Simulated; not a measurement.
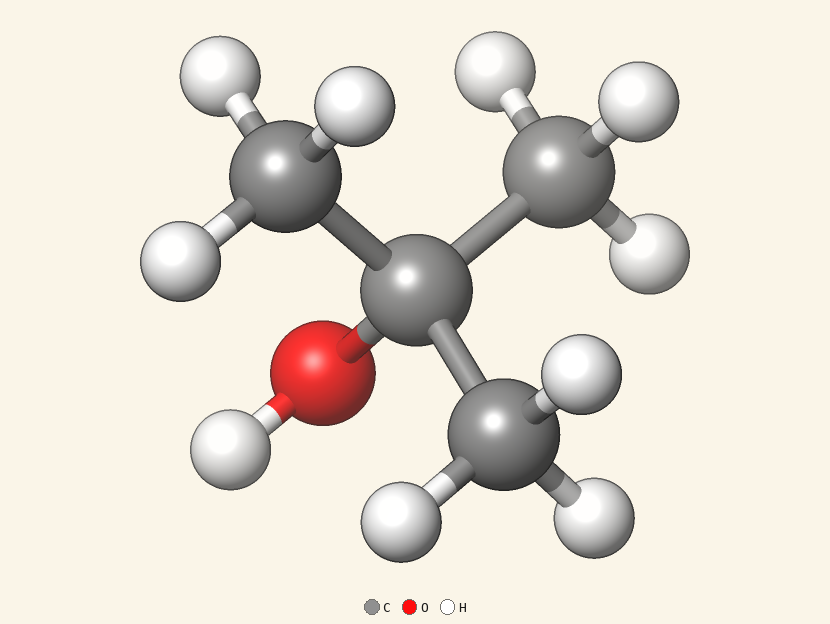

A ball-and-stick model of a molecule.

Count the atoms of each element.

C₄H₁₀O, 15 atoms: 4 carbon, 10 hydrogen and 1 oxygen.

Write the SMILES.

CC(C)(C)O

More results for the same structure follow; atom numbers are the same in all pictures, views and colours differ. The computed structure is the end point of a PBE0-D4/def2-TZVP optimisation.

Symmetry

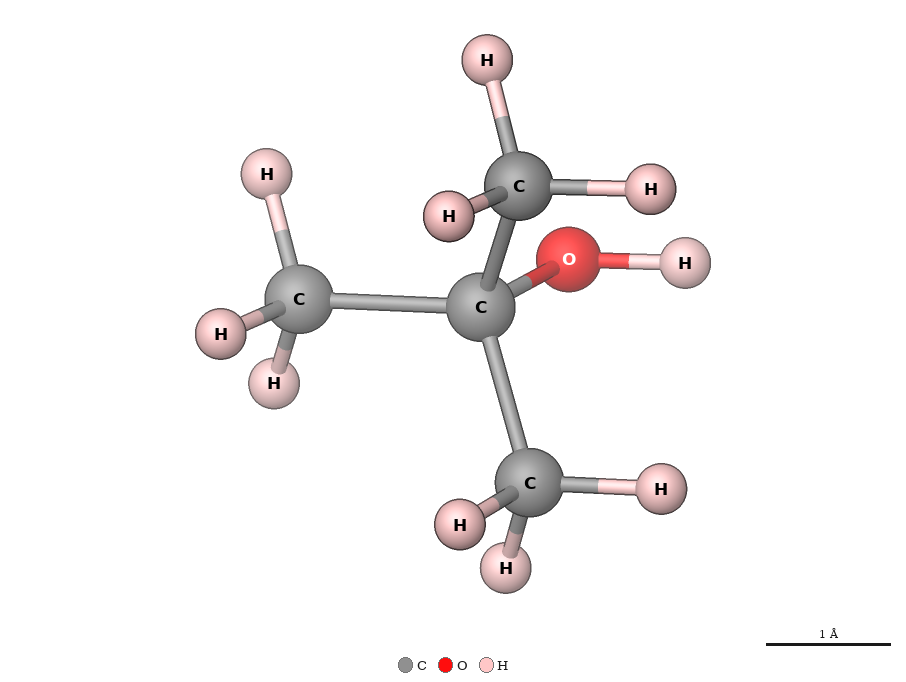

Depth is shown by fading: the farther an atom, the more it takes the colour of the background. Masses are those of the most abundant isotopes; constants are for the rigid equilibrium geometry.

Classify the rotor and give the rotational constants (cm⁻¹).

An asymmetric top (Cs): A = 0.159, B = 0.158, C = 0.152 cm⁻¹. Ray's parameter κ is 0.72, nearer the oblate limit.

Electronic properties

Method: RKS BHLYP-D4/def2-TZVPP.

Computed properties:

- HOMO energy (Kohn–Sham orbital): −9.34 eV
- LUMO energy (Kohn–Sham orbital): 1.42 eV
- HOMO–LUMO gap: 10.76 eV
- dispersion correction: −28.4 kJ/mol

Charges

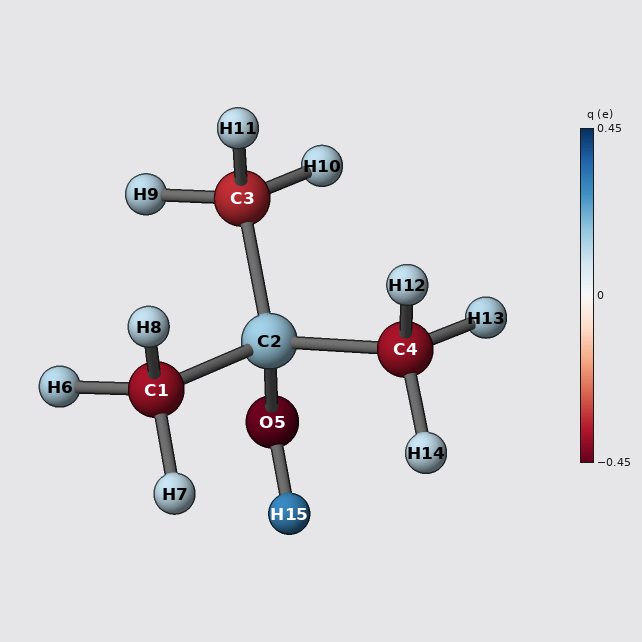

Atoms are coloured by their Mulliken charges. Method: RKS PBE0-D4/def2-TZVP.

Give the Mulliken charges atom by atom.

```json
{"atom": "C1", "value (e)": "−0.37"}
{"atom": "C2", "value (e)": "0.16"}
{"atom": "C3", "value (e)": "−0.33"}
{"atom": "C4", "value (e)": "−0.37"}
{"atom": "O5", "value (e)": "−0.44"}
{"atom": "H6", "value (e)": "0.13"}
{"atom": "H7", "value (e)": "0.11"}
{"atom": "H8", "value (e)": "0.11"}
{"atom": "H9", "value (e)": "0.12"}
{"atom": "H10", "value (e)": "0.12"}
{"atom": "H11", "value (e)": "0.11"}
{"atom": "H12", "value (e)": "0.11"}
{"atom": "H13", "value (e)": "0.13"}
{"atom": "H14", "value (e)": "0.11"}
{"atom": "H15", "value (e)": "0.30"}
```

Dipole moment

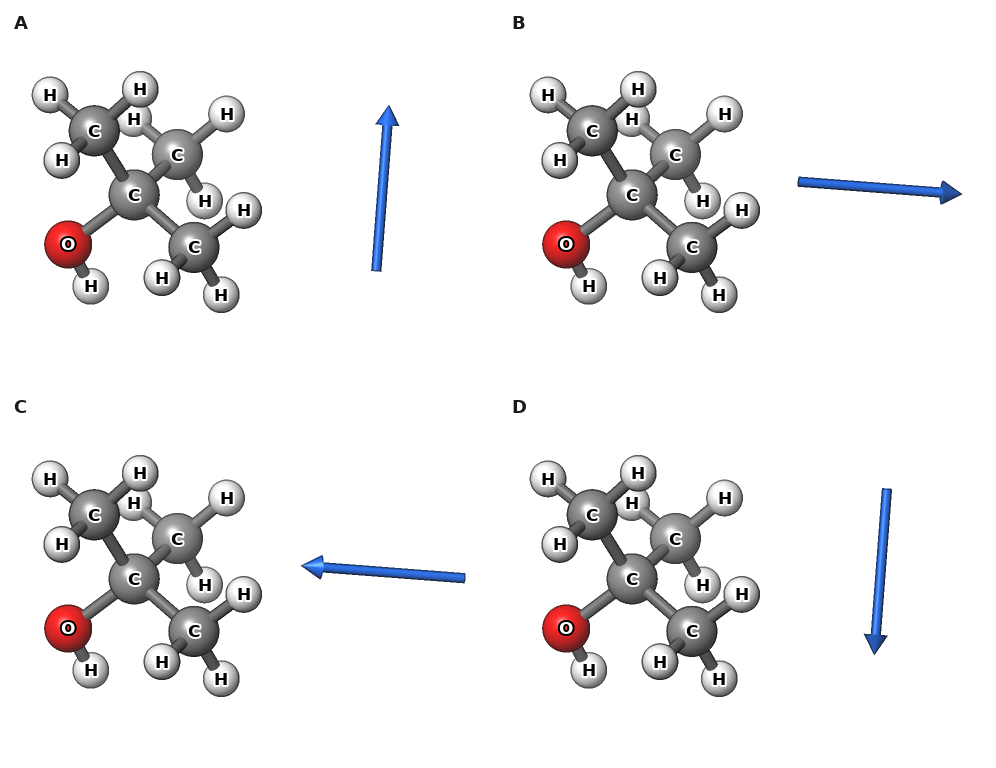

The same molecule four times, each with an arrow. Properties computed with RKS r2SCAN-D4/def2-TZVPP.

Which arrow points along the dipole moment, from the negative to the positive end?

B. The dipole moment is 1.49 D.

Mulliken values depend strongly on the basis set and can even reverse the polarity of a bond.

Wall-clock times with 15 atoms in the input: BHLYP-D4/def2-TZVPP single point, 5.5 s; r2SCAN-D4/def2-TZVPP single point, 7.5 s; PBE0-D4/def2-TZVP relaxation, 26 s. They ran on 4 threads of Arm Neoverse V1. Launch command: `dft run in.yaml --threads 4 --pin off --events-out ev --progress --plain --max-ram 10444MiB`. This isn't a like-for-like benchmark. The hosts were shared with other jobs. The program was a development build.
